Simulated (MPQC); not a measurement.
# One shape, several levels: K2H2 ((KH)2 ring)

Aim: a comparison of 4 runs (HF/STO-3G, HF/3-21G, HF/def2-SVP, PBE0/def2-SVP) of K2H2 ((KH)2 ring). 

Program for the calculation: MPQC 2.3.1.

## 1. Starting point

K2H2: 4 atoms, total charge 0, spin state singlet. The shape comes from GFN2-xTB, which is rough for such elements, and wasn't checked as a minimum.

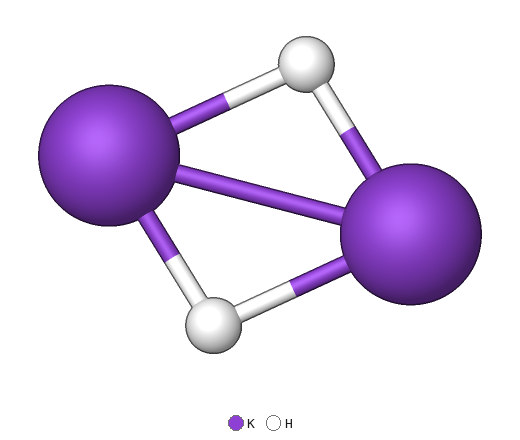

The structure, seen from a chosen angle (potassium purple, hydrogen white).

## 2. Energy and forces at HF/STO-3G (run 1)

Contents of run.in:

```
% H2K2
molecule<Molecule>: (
  symmetry = c1
  unit = angstrom
  { atoms geometry } = {
    K  [ 1.003940 0.840360 0.997210 ]
    H  [ 0.054630 0.983470 -1.078960 ]
    K  [ -1.004310 -0.840230 -0.997010 ]
    H  [ -0.054260 -0.983600 1.078760 ]
  }
)
basis<GaussianBasisSet>: (
  name = "STO-3G"
  molecule = $:molecule
  basisdir = "."
  puream = yes
)
mpqc: (
  checkpoint = no
  savestate = no
  restart = no
  do_energy = yes
  do_gradient = yes
  optimize = no
  mole<CLHF>: (
    molecule = $:molecule
    basis = $:basis
    total_charge = 0
    memory = 1000000000
    print_evals = yes
    maxiter = 120
    value_accuracy = 1e-08
    guess_wavefunction<CLHF>: (
      molecule = $:molecule
      total_charge = 0
      memory = 1000000000
      value_accuracy = 1e-3
      basis<GaussianBasisSet>: (
        name = "STO-3G"
        molecule = $:molecule
      )
    )
  )
)
```

The basis set STO-3G is read from a file made from the Basis Set Exchange's data (not shown).

Started as:

```sh
mpqc run.in > run.out
```

What it wrote:

```text
MPQC: Massively Parallel Quantum Chemistry
[...]
      CLSCF::init: total charge = 0
[...]
      nbasis = 28
[...]
      iter     1 energy = -1186.4030571220 delta = 4.43770e-01
[...]
  LUMO is    21   A =   0.208056
  total scf energy = -1187.1972893944
[...]
Value of the MolecularEnergy: -1187.1972893944
  Gradient of the MolecularEnergy:
      1   -0.0100063093
      2   -0.0157668529
      3   -0.0010015169
      4   -0.0087892885
      5   -0.0226290612
      6    0.0097153412
      7    0.0099915311
      8    0.0157457027
      9    0.0010077171
     10    0.0088040667
     11    0.0226502114
     12   -0.0097215414
[...]
      symmetry = c1
[...]
```

It took 0.32 s on 1 thread of Intel Xeon 6975P-C (Granite Rapids), shared host.

## 3. Energy and gradient at HF/3-21G (run 2)

Contents of mol.in:

```
% emacs should use -*- KeyVal -*- mode
molecule<Molecule>: (
    symmetry = c1
    unit = bohr
    { atoms geometry } = {
        K  [ 1.89717165     1.58805025     1.88445379 ]
        H  [ 0.10323574     1.85848895    -2.03893890 ]
        K  [ -1.89787084    -1.58780458    -1.88407584 ]
        H  [ -0.10253654    -1.85873462     2.03856095 ]
    }
)
basis<GaussianBasisSet>: (
    name = "3-21G"
    molecule = $:molecule
    basisdir = "."
    puream = yes
)
mpqc: (
    checkpoint = no
    savestate = no
    restart = no
    do_energy = yes
    do_gradient = yes
    optimize = no
    mole<CLHF>: (
        molecule = $:molecule
        basis = $:basis
        total_charge = 0
        memory = 1000000000
        print_evals = yes
        maxiter = 120
        value_accuracy = 1e-08
        guess_wavefunction<CLHF>: (
            molecule = $:molecule
            total_charge = 0
            memory = 1000000000
            value_accuracy = 1e-3
            basis<GaussianBasisSet>: (
                name = "STO-3G"
                molecule = $:molecule
            )
        )
    )
)
```

The basis set 3-21G is read from a file made from the Basis Set Exchange's data (not shown).

Started as:

```sh
mpqc -o mol.out mol.in
```

What it wrote:

```text
MPQC: Massively Parallel Quantum Chemistry
[...]
      CLSCF::init: total charge = 0
[...]
      nbasis = 28
[...]
      iter     1 energy = -1186.4030571063 delta = 4.43770e-01
[...]
  LUMO is    21   A =   0.014153
  total scf energy = -1193.3640096425
[...]
Value of the MolecularEnergy: -1193.3640096425
  Gradient of the MolecularEnergy:
      1   -0.0237989079
      2   -0.0280398849
      3   -0.0138277760
      4   -0.0099837745
      5   -0.0307054938
      6    0.0170896121
      7    0.0237943591
      8    0.0280199093
      9    0.0138276523
     10    0.0099883234
     11    0.0307254693
     12   -0.0170894883
[...]
      symmetry = c1
[...]
```

Run time: 0.84 s. Hardware: 1 thread of Intel Xeon 6975P-C (Granite Rapids), shared host.

## 4. Energy and gradient at HF/def2-SVP (run 3)

Changes to mol.in since step 3:

```diff
@@ -3,8 +3,8 @@
     symmetry = c1
-    unit = bohr
+    unit = angstrom
     { atoms geometry } = {
-        K  [ 1.89717165     1.58805025     1.88445379 ]
-        H  [ 0.10323574     1.85848895    -2.03893890 ]
-        K  [ -1.89787084    -1.58780458    -1.88407584 ]
-        H  [ -0.10253654    -1.85873462     2.03856095 ]
+        K  [ 1.003940 0.840360 0.997210 ]
+        H  [ 0.054630 0.983470 -1.078960 ]
+        K  [ -1.004310 -0.840230 -0.997010 ]
+        H  [ -0.054260 -0.983600 1.078760 ]
     }
@@ -12,3 +12,3 @@
 basis<GaussianBasisSet>: (
-    name = "3-21G"
+    name = "def2-SVP"
     molecule = $:molecule
```

The basis set def2-SVP is read from a file made from the Basis Set Exchange's data (not shown).

Started as:

```sh
mpqc -o mol.out mol.in
```

What it wrote:

```text
MPQC: Massively Parallel Quantum Chemistry
[...]
      CLSCF::init: total charge = 0
[...]
      nbasis = 28
[...]
      iter     1 energy = -1186.4030571220 delta = 4.43770e-01
[...]
  LUMO is    21   A =   0.015171
  total scf energy = -1199.2426587806
[...]
Value of the MolecularEnergy: -1199.2426587806
  Gradient of the MolecularEnergy:
      1   -0.0226724336
      2   -0.0266288023
      3   -0.0132753717
      4   -0.0093408285
      5   -0.0277239897
      6    0.0147771967
      7    0.0226684584
      8    0.0266093728
      9    0.0132748459
     10    0.0093448037
     11    0.0277434193
     12   -0.0147766708
[...]
      symmetry = c1
[...]
```

It took 2.5 s on 1 thread of Intel Xeon 6975P-C (Granite Rapids), shared host; peak memory 0.17 GiB.

## 5. Energy and forces at PBE0/def2-SVP (run 4)

Contents of mol.in:

```
% H2K2
molecule<Molecule>: (
    symmetry = c1
    unit = angstrom
    { atoms geometry } = {
        K  [ 1.003940       0.840360       0.997210 ]
        H  [ 0.054630       0.983470      -1.078960 ]
        K  [ -1.004310      -0.840230      -0.997010 ]
        H  [ -0.054260      -0.983600       1.078760 ]
    }
)
basis<GaussianBasisSet>: (
    name = "def2-SVP"
    molecule = $:molecule
    basisdir = "."
    puream = yes
)
mpqc: (
    checkpoint = no
    savestate = no
    restart = no
    do_energy = yes
    do_gradient = yes
    optimize = no
    mole<CLKS>: (
        molecule = $:molecule
        basis = $:basis
        total_charge = 0
        memory = 1000000000
        print_evals = yes
        maxiter = 120
        value_accuracy = 1e-08
        functional<SumDenFunctional>: (
            a0 = 0.25
            coefs = [ 0.75 1 ]
            funcs: [ <PBEXFunctional>: () <PBECFunctional>: () ]
        )
        integrator<RadialAngularIntegrator>: ( grid = xfine )
        guess_wavefunction<CLHF>: (
            molecule = $:molecule
            total_charge = 0
            memory = 1000000000
            value_accuracy = 1e-3
            basis<GaussianBasisSet>: (
                name = "3-21G"
                molecule = $:molecule
            )
        )
    )
)
```

The basis set def2-SVP is read from a file made from the Basis Set Exchange's data (not shown).

Started as:

```sh
mpqc mol.in > mol.out
```

What it wrote:

```text
MPQC: Massively Parallel Quantum Chemistry
[...]
      CLSCF::init: total charge = 0
[...]
      nbasis = 38
[...]
      iter     1 energy = -1189.3683254401 delta = 3.19871e-01
[...]
  WARNING: BeckeIntegrationWeight usually uses the atomic maximum
           probability radius, however this is not available for
[...]
  Integrated electron density error = -0.008240847722
  iter     1 energy = -1200.4531464110 delta = 2.41737e-01
[...]
  Integrated electron density error = -0.000081084214
  iter    11 energy = -1200.4827510142 delta = 6.05106e-07
  Integrated electron density error = -0.000081084373
  iter    12 energy = -1200.4827510142 delta = 5.57047e-07
  Integrated electron density error = -0.000081084355
  iter    13 energy = -1200.4827510142 delta = 7.84892e-08
[...]
  LUMO is    21   A =  -0.016378
  total scf energy = -1200.4827510142
[...]
  Integrated electron density error = -0.000081180846
  Total Gradient:
[...]
Value of the MolecularEnergy: -1200.4827510142
  Gradient of the MolecularEnergy:
      1   -0.0171469751
      2   -0.0209054692
      3   -0.0091435473
      4   -0.0078633469
      5   -0.0219251262
      6    0.0107194809
      7    0.0171416899
      8    0.0208894594
      9    0.0091439789
     10    0.0078686320
     11    0.0219411360
     12   -0.0107199125
[...]
        symmetry = c1
[...]
```

Wall time 23 s (1 thread of Intel Xeon 6975P-C (Granite Rapids), shared host); peak memory 0.26 GiB.

## 6. The series

```tsv
run	level	starting guess	integration grid	energy (Eh)	HOMO energy (eV)	LUMO energy (eV)	HOMO–LUMO gap (eV)	wall time
1	HF/STO-3G	STO-3G	–	-1187.197289	-3.62	5.66	9.28	0.32 s
2	HF/3-21G	STO-3G	–	-1193.364010	-6.34	0.39	6.73	0.84 s
3	HF/def2-SVP	STO-3G	–	-1199.242659	-6.77	0.41	7.19	2.5 s
4	PBE0/def2-SVP	3-21G	xfine	-1200.482751	-4.20	-0.45	3.75	23 s
```

## 7. What came out

| quantity | value |
| --- | --- |
| run 4: total energy | -1200.48275 Eh |
| run 4: HOMO energy | -4.20 eV |
| run 4: LUMO energy | -0.45 eV |
| run 4: HOMO–LUMO gap | 3.75 eV |
| run 4: largest force on an atom | 1.468 eV/Å |

In words: The HOMO–LUMO gap runs from 3.75 eV (PBE0/def2-SVP) to 9.28 eV (HF/STO-3G). The two ends differ in method and basis. In run 1 the basis is minimal, so the values are rough. All runs together took 27 s, the longest 23 s.
